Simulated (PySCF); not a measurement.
**AlCl₃GaH₃: core binding energies at several levels of theory**

Aim: compute the core binding energies of AlCl₃GaH₃ (`[Cl][AlH-]1[Cl+][GaH2-][Cl+]1`) at several levels, and see how far they spread and what each costs.

The runs use PySCF 2.14.0, with density-fitted response routines of our own; the level of theory stands in each step. All values are computed, except where a source is named. Atoms are numbered from 0 throughout.

## 1. The starting structure

8 atoms, charge 0, multiplicity 1; geometry from: PBE0-D3(BJ)/def2-SVP.

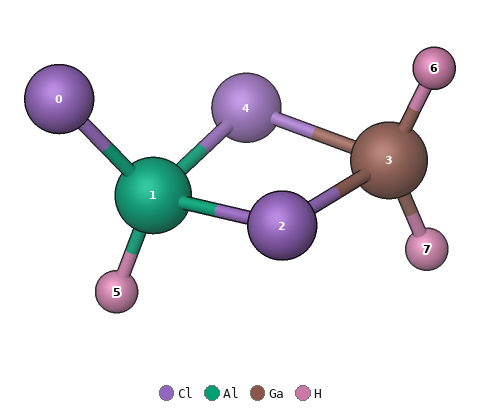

As it starts; chlorine purple, aluminium teal, gallium brown, hydrogen pink, atoms numbered; sticks join atoms by distance.

## 2. Core-electron binding energies: SCAN, X2C

The job: settings as JSON, then the geometry in Å.

```
{"job": {"kind": "xps"}, "charge": 0, "multiplicity": 1}
Cl    -2.955097     0.981185     0.656727
Al    -1.497180    -0.369940    -0.024625
Cl     0.143221    -0.508388     1.555409
Ga     1.735127     0.279262    -0.044909
Cl    -0.129219     0.738115    -1.479054
H     -1.861250    -1.794394    -0.571716
H      2.221572     1.650180     0.487849
H      2.397832    -0.994258    -0.632173
```

With the program's defaults for keys left out, this is: delta-SCF UKS SCAN, pcX-2 on the ionised atom, pcseg-1 elsewhere, spin-free X2C.

Command:

```console
> OMP_NUM_THREADS=1 python probes_run.py task.json out
```

The driver reads the jobs from task.json and runs them one after another.

Standard output:

```text
ground state, core basis on atom 0 (Cl), 156 functions
  cycle   1  E = -3569.14310503  |g| = 4.21e-01
  cycle   2  E = -3569.11896081  |g| = 5.43e-01
  cycle   3  E = -3569.18920376  |g| = 6.49e-02
  cycle   4  E = -3569.18998894  |g| = 2.06e-02
  cycle   5  E = -3569.19008860  |g| = 7.73e-03
  cycle   6  E = -3569.19010916  |g| = 1.80e-03
  cycle   7  E = -3569.19010938  |g| = 3.09e-04
  E(ground) = -3569.47501899 Eh
hole in Cl 1s of atom 0
  cycle   1  E = -3464.00155843  |g| = 5.47e+00
  cycle   2  E = -3464.68361179  |g| = 2.06e+00
  cycle   3  E = -3465.13944229  |g| = 5.29e-01
  cycle   4  E = -3465.23675845  |g| = 1.39e-01
  cycle   5  E = -3465.24579372  |g| = 4.20e-02
  cycle   6  E = -3465.24658456  |g| = 1.93e-02
  cycle   7  E = -3465.24680685  |g| = 5.84e-03
  cycle   8  E = -3465.24682476  |g| = 1.29e-03
  cycle   9  E = -3465.24682353  |g| = 2.02e-04
  E(ion) = -3465.54042581 Eh   <S^2> = 0.7519   hole on atom = 1.000   binding energy = 2828.204 eV
hole in Cl 2p of atom 0
  cycle   1  E = -3561.13874230  |g| = 1.71e+00
  cycle   2  E = -3561.29264600  |g| = 1.15e+00
  cycle   3  E = -3561.59481959  |g| = 1.29e-01
  cycle   4  E = -3561.60064137  |g| = 7.01e-02
  cycle   5  E = -3561.60368549  |g| = 2.16e-02
  cycle   6  E = -3561.60395296  |g| = 6.68e-03
  cycle   7  E = -3561.60397643  |g| = 1.55e-03
  cycle   8  E = -3561.60397795  |g| = 2.31e-04
  E(ion) = -3561.89764087 Eh   <S^2> = 0.7516   hole on atom = 1.001   binding energy = 206.191 eV
  2p3/2 = 205.615 eV   2p1/2 = 207.269 eV
ground state, core basis on atom 1 (Al), 156 functions
  cycle   1  E = -3569.07765242  |g| = 2.44e-01
  cycle   2  E = -3569.07769821  |g| = 5.05e-02
  cycle   3  E = -3569.07768258  |g| = 3.91e-02
  cycle   4  E = -3569.07798924  |g| = 7.91e-03
  cycle   5  E = -3569.07800840  |g| = 3.69e-04
  E(ground) = -3569.34425134 Eh
hole in Al 1s of atom 1
  cycle   1  E = -3510.42532510  |g| = 3.97e+00
  cycle   2  E = -3510.31866246  |g| = 2.16e+00
  cycle   3  E = -3510.87779104  |g| = 8.98e-01
  cycle   4  E = -3511.37226248  |g| = 3.31e-01
  cycle   5  E = -3511.43791610  |g| = 4.02e-02
  cycle   6  E = -3511.43811993  |g| = 2.73e-02
  cycle   7  E = -3511.43866195  |g| = 7.49e-03
  cycle   8  E = -3511.43869428  |g| = 1.85e-03
  cycle   9  E = -3511.43870062  |g| = 6.65e-04
  cycle  10  E = -3511.43869964  |g| = 1.04e-04
  E(ion) = -3511.70494514 Eh   <S^2> = 0.7520   hole on atom = 1.000   binding energy = 1568.445 eV
hole in Al 2p of atom 1
  cycle   1  E = -3565.77519057  |g| = 1.09e+00
  cycle   2  E = -3565.51952701  |g| = 1.14e+00
  cycle   3  E = -3565.97631361  |g| = 3.64e-01
  cycle   4  E = -3566.06105419  |g| = 7.58e-02
  cycle   5  E = -3566.06392549  |g| = 2.04e-02
  cycle   6  E = -3566.06413983  |g| = 1.11e-02
  cycle   7  E = -3566.06423270  |g| = 2.24e-03
  cycle   8  E = -3566.06423619  |g| = 6.73e-04
  cycle   9  E = -3566.06423472  |g| = 1.83e-04
  E(ion) = -3566.33591697 Eh   <S^2> = 0.7520   hole on atom = 1.004   binding energy = 81.861 eV
  2p3/2 = 81.870 eV   2p1/2 = 82.340 eV
ground state, core basis on atom 2 (Cl), 156 functions
  cycle   1  E = -3569.19071330  |g| = 4.84e-01
  cycle   2  E = -3569.19082295  |g| = 4.33e-02
  cycle   3  E = -3569.19071077  |g| = 3.88e-02
  cycle   4  E = -3569.19108376  |g| = 7.43e-03
  cycle   5  E = -3569.19109853  |g| = 1.21e-03
  cycle   6  E = -3569.19109797  |g| = 1.64e-04
  E(ground) = -3569.47619909 Eh
hole in Cl 1s of atom 2
  cycle   1  E = -3463.95340347  |g| = 5.47e+00
  cycle   2  E = -3464.42609335  |g| = 2.16e+00
  cycle   3  E = -3464.92698662  |g| = 7.42e-01
  cycle   4  E = -3465.17141959  |g| = 2.46e-01
  cycle   5  E = -3465.20332186  |g| = 9.75e-02
  cycle   6  E = -3465.20909335  |g| = 2.33e-02
  cycle   7  E = -3465.20935948  |g| = 5.99e-03
  cycle   8  E = -3465.20937523  |g| = 1.93e-03
  cycle   9  E = -3465.20937931  |g| = 4.29e-04
  E(ion) = -3465.50318122 Eh   <S^2> = 0.7519   hole on atom = 1.000   binding energy = 2829.250 eV
hole in Cl 2p of atom 2
  cycle   1  E = -3561.09358030  |g| = 1.71e+00
  cycle   2  E = -3561.08642706  |g| = 1.26e+00
  cycle   3  E = -3561.52596286  |g| = 2.45e-01
  cycle   4  E = -3561.55589662  |g| = 1.36e-01
  cycle   5  E = -3561.56753299  |g| = 3.47e-02
  cycle   6  E = -3561.56826411  |g| = 5.90e-03
  cycle   7  E = -3561.56828198  |g| = 2.28e-03
  cycle   8  E = -3561.56828885  |g| = 5.43e-04
  cycle   9  E = -3561.56828838  |g| = 1.91e-04
  E(ion) = -3561.86323283 Eh   <S^2> = 0.7517   hole on atom = 1.001   binding energy = 207.159 eV
  2p3/2 = 206.625 eV   2p1/2 = 208.278 eV
```

Run time: 23 s. Hardware: 1 thread of Arm Neoverse V1, shared host; peak memory 0.53 GiB.

The holes in one table. −ε is the ground-state orbital energy:

| hole | stands for | environment | ΔSCF (eV; 2p as the shell's mean) | −ε (eV) | ⟨S²⟩ |
| --- | --- | --- | --- | --- | --- |
| Cl1s on Cl0 | Cl0 | chlorine bonded to Al | 2828.20 | 2763.3 | 0.752 |
| Cl2p on Cl0 | Cl0 | chlorine bonded to Al | 206.17 | 193.1 | 0.752 |
| Al1s on Al1 | Al1 | aluminium bonded to 3 Cl, H, in a 4-membered ring | 1568.45 | 1519.9 | 0.752 |
| Al2p on Al1 | Al1 | aluminium bonded to 3 Cl, H, in a 4-membered ring | 82.03 | 72.3 | 0.752 |
| Cl1s on Cl2 | Cl2, Cl4 | chlorine bonded to Al, Ga, in a 4-membered ring | 2829.25 | 2764.6 | 0.752 |
| Cl2p on Cl2 | Cl2, Cl4 | chlorine bonded to Al, Ga, in a 4-membered ring | 207.18 | 194.4 | 0.752 |

Each hole run stands for the others of its class of like atoms.

With the spin-orbit splitting: Cl0 2p3/2 205.62, 2p1/2 207.27 eV; Al1 2p3/2 81.87, 2p1/2 82.34 eV; Cl2 2p3/2 206.62, 2p1/2 208.28 eV. The table gives each 2p level as the mean over the whole 2p shell (two parts 2p3/2, one part 2p1/2), which differs a little from the single hole in the log.

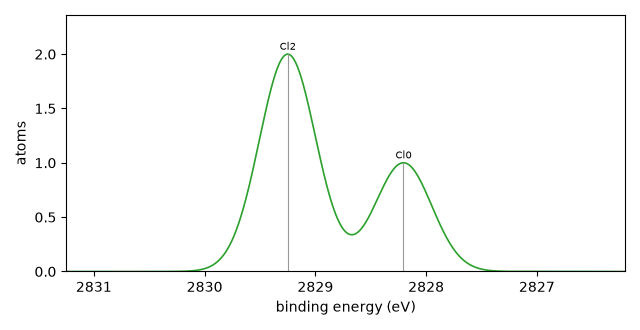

The Cl1s photoelectron lines, weighted by the number of atoms. Lines are broadened to a width of 0.60 eV (Gaussian).

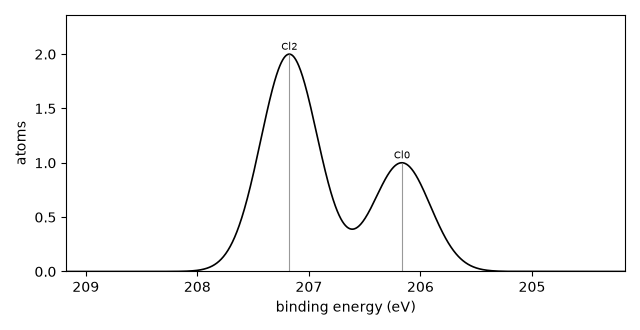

The Cl2p photoelectron lines, weighted by the number of atoms. Lines are broadened to a width of 0.60 eV (Gaussian).

## 3. Core holes by ΔSCF: B3LYP, X2C

The job, as its differences from that of step 2:

```diff
@@ -1,2 +1,2 @@
-{"job": {"kind": "xps"}, "charge": 0, "multiplicity": 1}
+{"job": {"kind": "xps", "xc": "B3LYP"}, "charge": 0, "multiplicity": 1}
 Cl    -2.955097     0.981185     0.656727
```

Method: delta-SCF UKS B3LYP, pcX-2 on the ionised atom, pcseg-1 elsewhere, spin-free X2C.

Standard output:

```text
ground state, core basis on atom 0 (Cl), 156 functions
  cycle   1  E = -3569.20406793  |g| = 4.19e-01
  cycle   2  E = -3569.19214744  |g| = 4.89e-01
  cycle   3  E = -3569.25678983  |g| = 3.59e-02
  cycle   4  E = -3569.25706287  |g| = 1.12e-02
  cycle   5  E = -3569.25709726  |g| = 3.52e-03
  cycle   6  E = -3569.25709982  |g| = 5.82e-04
  cycle   7  E = -3569.25710148  |g| = 1.02e-04
  E(ground) = -3569.26034353 Eh
hole in Cl 1s of atom 0
  cycle   1  E = -3464.16412495  |g| = 5.52e+00
  cycle   2  E = -3464.87619827  |g| = 2.04e+00
  cycle   3  E = -3465.33860459  |g| = 4.78e-01
  cycle   4  E = -3465.40668499  |g| = 1.15e-01
  cycle   5  E = -3465.41258644  |g| = 2.28e-02
  cycle   6  E = -3465.41290507  |g| = 4.28e-03
  cycle   7  E = -3465.41291369  |g| = 1.34e-03
  cycle   8  E = -3465.41291605  |g| = 9.03e-05
  E(ion) = -3465.41614650 Eh   <S^2> = 0.7511   hole on atom = 1.000   binding energy = 2825.745 eV
hole in Cl 2p of atom 0
  cycle   1  E = -3561.23102427  |g| = 1.66e+00
  cycle   2  E = -3561.41702129  |g| = 1.11e+00
  cycle   3  E = -3561.69003640  |g| = 7.80e-02
  cycle   4  E = -3561.69211401  |g| = 4.60e-02
  cycle   5  E = -3561.69342374  |g| = 9.61e-03
  cycle   6  E = -3561.69347544  |g| = 1.49e-03
  cycle   7  E = -3561.69347489  |g| = 3.62e-04
  E(ion) = -3561.69663956 Eh   <S^2> = 0.7517   hole on atom = 1.001   binding energy = 205.819 eV
  2p3/2 = 205.209 eV   2p1/2 = 206.857 eV
ground state, core basis on atom 1 (Al), 156 functions
  cycle   1  E = -3569.11970872  |g| = 1.40e-01
  cycle   2  E = -3569.11978465  |g| = 3.78e-02
  cycle   3  E = -3569.11984886  |g| = 2.33e-02
  cycle   4  E = -3569.11995597  |g| = 4.48e-03
  cycle   5  E = -3569.11996430  |g| = 2.23e-04
  E(ground) = -3569.12314513 Eh
hole in Al 1s of atom 1
  cycle   1  E = -3510.49758366  |g| = 4.02e+00
  cycle   2  E = -3510.56879666  |g| = 2.07e+00
  cycle   3  E = -3511.13681679  |g| = 7.70e-01
  cycle   4  E = -3511.47113859  |g| = 2.90e-01
  cycle   5  E = -3511.52258893  |g| = 2.83e-02
  cycle   6  E = -3511.52279045  |g| = 1.94e-02
  cycle   7  E = -3511.52304827  |g| = 2.01e-03
  cycle   8  E = -3511.52305410  |g| = 7.24e-04
  cycle   9  E = -3511.52305353  |g| = 1.20e-04
  E(ion) = -3511.52626372 Eh   <S^2> = 0.7518   hole on atom = 1.000   binding energy = 1567.291 eV
hole in Al 2p of atom 1
  cycle   1  E = -3565.82500399  |g| = 1.09e+00
  cycle   2  E = -3565.68523524  |g| = 1.04e+00
  cycle   3  E = -3566.05666011  |g| = 2.93e-01
  cycle   4  E = -3566.11003717  |g| = 5.49e-02
  cycle   5  E = -3566.11175035  |g| = 1.34e-02
  cycle   6  E = -3566.11187382  |g| = 2.82e-03
  cycle   7  E = -3566.11187831  |g| = 8.32e-04
  cycle   8  E = -3566.11187802  |g| = 2.74e-04
  E(ion) = -3566.11508432 Eh   <S^2> = 0.7518   hole on atom = 1.004   binding energy = 81.854 eV
  2p3/2 = 81.792 eV   2p1/2 = 82.226 eV
ground state, core basis on atom 2 (Cl), 156 functions
  cycle   1  E = -3569.25748697  |g| = 2.61e-01
  cycle   2  E = -3569.25760484  |g| = 4.00e-02
  cycle   3  E = -3569.25762083  |g| = 2.83e-02
  cycle   4  E = -3569.25780357  |g| = 5.14e-03
  cycle   5  E = -3569.25781101  |g| = 7.46e-04
  cycle   6  E = -3569.25781243  |g| = 6.93e-05
  E(ground) = -3569.26119812 Eh
hole in Cl 1s of atom 2
  cycle   1  E = -3464.11558570  |g| = 5.52e+00
  cycle   2  E = -3464.70965679  |g| = 2.10e+00
  cycle   3  E = -3465.22372366  |g| = 6.05e-01
  cycle   4  E = -3465.35593323  |g| = 1.88e-01
  cycle   5  E = -3465.37423480  |g| = 6.02e-02
  cycle   6  E = -3465.37643404  |g| = 5.09e-03
  cycle   7  E = -3465.37644861  |g| = 1.53e-03
  cycle   8  E = -3465.37644887  |g| = 2.64e-04
  E(ion) = -3465.37992043 Eh   <S^2> = 0.7512   hole on atom = 1.000   binding energy = 2826.754 eV
hole in Cl 2p of atom 2
  cycle   1  E = -3561.18607059  |g| = 1.67e+00
  cycle   2  E = -3561.28326898  |g| = 1.19e+00
  cycle   3  E = -3561.64349051  |g| = 1.57e-01
  cycle   4  E = -3561.65380453  |g| = 9.49e-02
  cycle   5  E = -3561.65955407  |g| = 1.74e-02
  cycle   6  E = -3561.65972608  |g| = 1.55e-03
  cycle   7  E = -3561.65972687  |g| = 6.14e-04
  cycle   8  E = -3561.65972844  |g| = 2.04e-04
  E(ion) = -3561.66323926 Eh   <S^2> = 0.7514   hole on atom = 1.001   binding energy = 206.751 eV
  2p3/2 = 206.256 eV   2p1/2 = 207.904 eV
```

Run time: 48 s. Hardware: 1 thread of Arm Neoverse V1, shared host; peak memory 0.59 GiB.

Binding energies by hole, beside the orbital energy of the ground state; the difference holds orbital relaxation and, for a density functional, its self-interaction error:

| hole | stands for | environment | ΔSCF (eV; 2p as the shell's mean) | −ε (eV) | ⟨S²⟩ |
| --- | --- | --- | --- | --- | --- |
| Cl1s on Cl0 | Cl0 | chlorine bonded to Al | 2825.74 | 2771.6 | 0.751 |
| Cl2p on Cl0 | Cl0 | chlorine bonded to Al | 205.76 | 195.8 | 0.752 |
| Al1s on Al1 | Al1 | aluminium bonded to 3 Cl, H, in a 4-membered ring | 1567.29 | 1529.0 | 0.752 |
| Al2p on Al1 | Al1 | aluminium bonded to 3 Cl, H, in a 4-membered ring | 81.94 | 74.5 | 0.752 |
| Cl1s on Cl2 | Cl2, Cl4 | chlorine bonded to Al, Ga, in a 4-membered ring | 2826.75 | 2772.9 | 0.751 |
| Cl2p on Cl2 | Cl2, Cl4 | chlorine bonded to Al, Ga, in a 4-membered ring | 206.81 | 197.1 | 0.751 |

Each hole run stands for the others of its class of like atoms.

With the spin-orbit splitting: Cl0 2p3/2 205.21, 2p1/2 206.86 eV; Al1 2p3/2 81.79, 2p1/2 82.23 eV; Cl2 2p3/2 206.26, 2p1/2 207.90 eV. The table gives each 2p level as the mean over the whole 2p shell (two parts 2p3/2, one part 2p1/2), which differs a little from the single hole in the log.

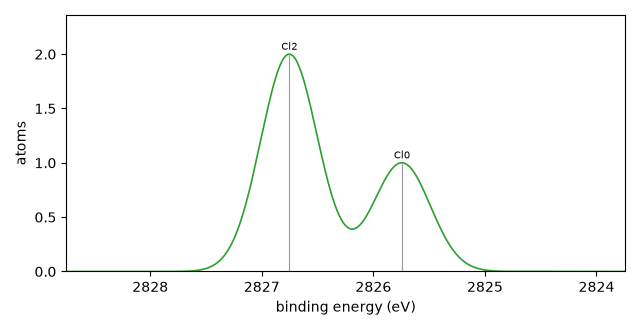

The Cl1s photoelectron lines, weighted by the number of atoms. Lines are broadened to a width of 0.60 eV (Gaussian).

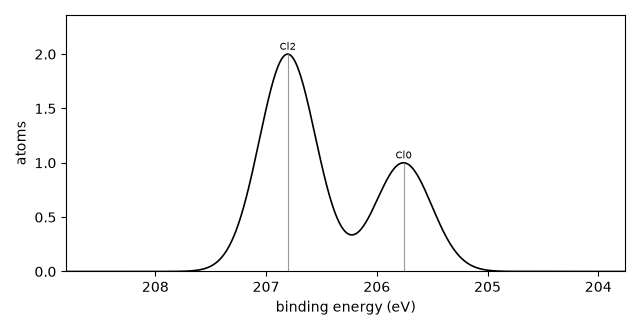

The Cl2p photoelectron lines, weighted by the number of atoms. Lines are broadened to a width of 0.60 eV (Gaussian).

## 4. Core-electron binding energies: PBE0, X2C

The job, as its differences from that of step 3:

```diff
@@ -1,2 +1,2 @@
-{"job": {"kind": "xps", "xc": "B3LYP"}, "charge": 0, "multiplicity": 1}
+{"job": {"kind": "xps", "xc": "PBE0"}, "charge": 0, "multiplicity": 1}
 Cl    -2.955097     0.981185     0.656727
```

Level: delta-SCF UKS PBE0, pcX-2 on the ionised atom, pcseg-1 elsewhere, spin-free X2C.

Standard output:

```text
ground state, core basis on atom 0 (Cl), 156 functions
  cycle   1  E = -3568.25457308  |g| = 3.81e-01
  cycle   2  E = -3568.25413235  |g| = 4.07e-01
  cycle   3  E = -3568.29916651  |g| = 2.97e-02
  cycle   4  E = -3568.29933124  |g| = 1.01e-02
  cycle   5  E = -3568.29935760  |g| = 2.93e-03
  cycle   6  E = -3568.29935844  |g| = 5.06e-04
  cycle   7  E = -3568.29935874  |g| = 7.97e-05
  E(ground) = -3568.30281709 Eh
hole in Cl 1s of atom 0
  cycle   1  E = -3463.22747636  |g| = 5.51e+00
  cycle   2  E = -3464.01733796  |g| = 1.92e+00
  cycle   3  E = -3464.42691371  |g| = 4.03e-01
  cycle   4  E = -3464.47379710  |g| = 9.13e-02
  cycle   5  E = -3464.47746943  |g| = 1.68e-02
  cycle   6  E = -3464.47764348  |g| = 3.11e-03
  cycle   7  E = -3464.47764860  |g| = 1.02e-03
  cycle   8  E = -3464.47764825  |g| = 7.77e-05
  E(ion) = -3464.48105768 Eh   <S^2> = 0.7512   hole on atom = 1.000   binding energy = 2825.134 eV
hole in Cl 2p of atom 0
  cycle   1  E = -3560.27908416  |g| = 1.66e+00
  cycle   2  E = -3560.51047789  |g| = 1.03e+00
  cycle   3  E = -3560.74007065  |g| = 6.22e-02
  cycle   4  E = -3560.74141390  |g| = 3.70e-02
  cycle   5  E = -3560.74226311  |g| = 6.95e-03
  cycle   6  E = -3560.74229111  |g| = 1.31e-03
  cycle   7  E = -3560.74229229  |g| = 3.63e-04
  E(ion) = -3560.74563105 Eh   <S^2> = 0.7520   hole on atom = 1.001   binding energy = 205.642 eV
  2p3/2 = 205.033 eV   2p1/2 = 206.677 eV
ground state, core basis on atom 1 (Al), 156 functions
  cycle   1  E = -3568.16102225  |g| = 1.79e-01
  cycle   2  E = -3568.16107205  |g| = 3.17e-02
  cycle   3  E = -3568.16108921  |g| = 2.62e-02
  cycle   4  E = -3568.16125883  |g| = 2.84e-03
  cycle   5  E = -3568.16125762  |g| = 9.61e-05
  E(ground) = -3568.16492171 Eh
hole in Al 1s of atom 1
  cycle   1  E = -3509.56908272  |g| = 4.02e+00
  cycle   2  E = -3509.80904080  |g| = 1.92e+00
  cycle   3  E = -3510.29798467  |g| = 6.80e-01
  cycle   4  E = -3510.55778857  |g| = 2.45e-01
  cycle   5  E = -3510.59479975  |g| = 2.05e-02
  cycle   6  E = -3510.59491117  |g| = 1.35e-02
  cycle   7  E = -3510.59503966  |g| = 1.25e-03
  cycle   8  E = -3510.59504065  |g| = 4.66e-04
  E(ion) = -3510.59870613 Eh   <S^2> = 0.7519   hole on atom = 1.000   binding energy = 1566.457 eV
hole in Al 2p of atom 1
  cycle   1  E = -3564.87847530  |g| = 1.09e+00
  cycle   2  E = -3564.81086890  |g| = 9.49e-01
  cycle   3  E = -3565.11963416  |g| = 2.66e-01
  cycle   4  E = -3565.16336959  |g| = 4.57e-02
  cycle   5  E = -3565.16457428  |g| = 9.73e-03
  cycle   6  E = -3565.16463845  |g| = 2.32e-03
  cycle   7  E = -3565.16464413  |g| = 6.44e-04
  cycle   8  E = -3565.16464326  |g| = 2.61e-04
  E(ion) = -3565.16830288 Eh   <S^2> = 0.7523   hole on atom = 1.004   binding energy = 81.542 eV
  2p3/2 = 81.481 eV   2p1/2 = 81.911 eV
ground state, core basis on atom 2 (Cl), 156 functions
  cycle   1  E = -3568.30015502  |g| = 3.23e-01
  cycle   2  E = -3568.30026845  |g| = 3.09e-02
  cycle   3  E = -3568.30027815  |g| = 2.23e-02
  cycle   4  E = -3568.30039041  |g| = 3.86e-03
  cycle   5  E = -3568.30039563  |g| = 4.66e-04
  E(ground) = -3568.30397724 Eh
hole in Cl 1s of atom 2
  cycle   1  E = -3463.17734453  |g| = 5.51e+00
  cycle   2  E = -3463.86803988  |g| = 1.98e+00
  cycle   3  E = -3464.33193624  |g| = 5.13e-01
  cycle   4  E = -3464.42587375  |g| = 1.55e-01
  cycle   5  E = -3464.43856168  |g| = 4.56e-02
  cycle   6  E = -3464.43980251  |g| = 3.73e-03
  cycle   7  E = -3464.43980976  |g| = 1.28e-03
  cycle   8  E = -3464.43981124  |g| = 2.01e-04
  E(ion) = -3464.44353966 Eh   <S^2> = 0.7512   hole on atom = 1.000   binding energy = 2826.186 eV
hole in Cl 2p of atom 2
  cycle   1  E = -3560.23274640  |g| = 1.66e+00
  cycle   2  E = -3560.38996158  |g| = 1.10e+00
  cycle   3  E = -3560.69578185  |g| = 1.33e-01
  cycle   4  E = -3560.70324255  |g| = 7.93e-02
  cycle   5  E = -3560.70727666  |g| = 1.34e-02
  cycle   6  E = -3560.70737565  |g| = 1.26e-03
  cycle   7  E = -3560.70737833  |g| = 5.31e-04
  cycle   8  E = -3560.70737600  |g| = 1.58e-04
  E(ion) = -3560.71113681 Eh   <S^2> = 0.7517   hole on atom = 1.001   binding energy = 206.612 eV
  2p3/2 = 206.118 eV   2p1/2 = 207.762 eV
```

Wall time 46 s (1 thread of Arm Neoverse V1, shared host); peak memory 0.69 GiB.

Binding energies by hole, beside the orbital energy of the ground state; the difference holds orbital relaxation and, for a density functional, its self-interaction error:

| hole | stands for | environment | ΔSCF (eV; 2p as the shell's mean) | −ε (eV) | ⟨S²⟩ |
| --- | --- | --- | --- | --- | --- |
| Cl1s on Cl0 | Cl0 | chlorine bonded to Al | 2825.13 | 2776.7 | 0.751 |
| Cl2p on Cl0 | Cl0 | chlorine bonded to Al | 205.58 | 197.1 | 0.752 |
| Al1s on Al1 | Al1 | aluminium bonded to 3 Cl, H, in a 4-membered ring | 1566.46 | 1532.4 | 0.752 |
| Al2p on Al1 | Al1 | aluminium bonded to 3 Cl, H, in a 4-membered ring | 81.62 | 75.1 | 0.752 |
| Cl1s on Cl2 | Cl2, Cl4 | chlorine bonded to Al, Ga, in a 4-membered ring | 2826.19 | 2778.1 | 0.751 |
| Cl2p on Cl2 | Cl2, Cl4 | chlorine bonded to Al, Ga, in a 4-membered ring | 206.67 | 198.5 | 0.752 |

Each hole run stands for the others of its class of like atoms.

With the spin-orbit splitting: Cl0 2p3/2 205.03, 2p1/2 206.68 eV; Al1 2p3/2 81.48, 2p1/2 81.91 eV; Cl2 2p3/2 206.12, 2p1/2 207.76 eV. The table gives each 2p level as the mean over the whole 2p shell (two parts 2p3/2, one part 2p1/2), which differs a little from the single hole in the log.

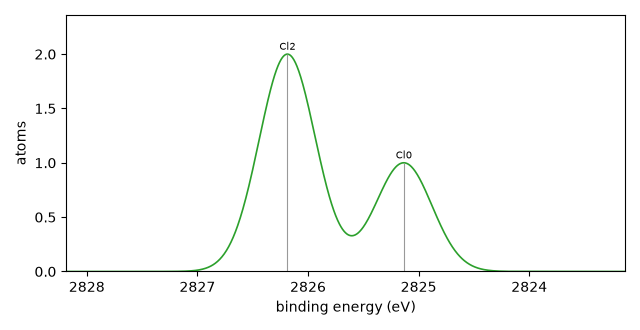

The Cl1s photoelectron lines, weighted by the number of atoms. Lines are broadened to a width of 0.60 eV (Gaussian).

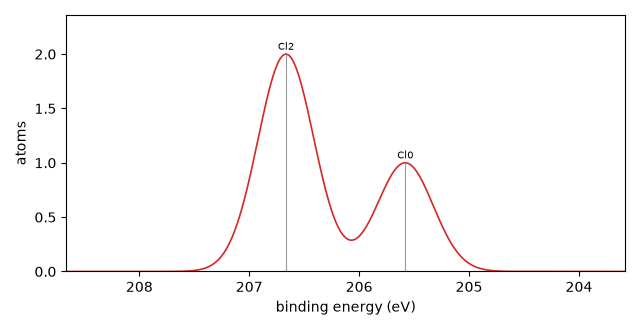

The Cl2p photoelectron lines, weighted by the number of atoms. Lines are broadened to a width of 0.60 eV (Gaussian).

(Continued in part 2 of 3.)
